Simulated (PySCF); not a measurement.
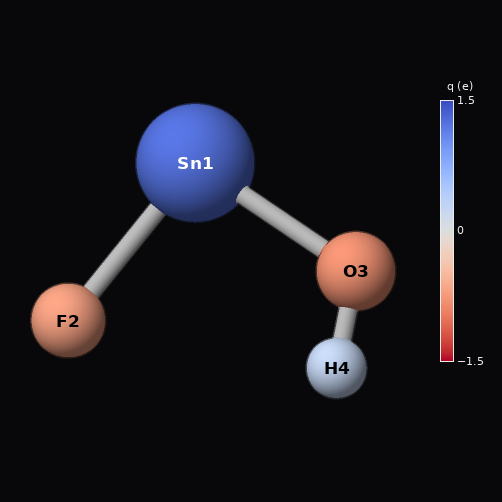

Atoms are coloured by their atomic polar tensor charges. Computed geometry: PBE0/def2-TZVP with core potentials optimisation. Properties computed with RKS-based PBE0, Sn def2-TZVP with ECP28, F def2-TZVP, O def2-TZVP, H def2-TZVP; scalar-relativistic core potentials; density fitting (PySCF 2.14.0).

Which atom carries the highest charge (most positive or least negative)?

Sn1 (1.22 e).

And the lowest?

O3 (−0.79 e).

Give the atomic polar tensor charges atom by atom.

| atom | value (e) |
| --- | --- |
| Sn1 | 1.22 |
| F2 | −0.69 |
| O3 | −0.79 |
| H4 | 0.25 |

Run time: the PySCF run behind this (4 atoms in its input) took 98 s of wall time on 2 threads of Arm Neoverse N1. The host was shared with other jobs, which can slow a run.
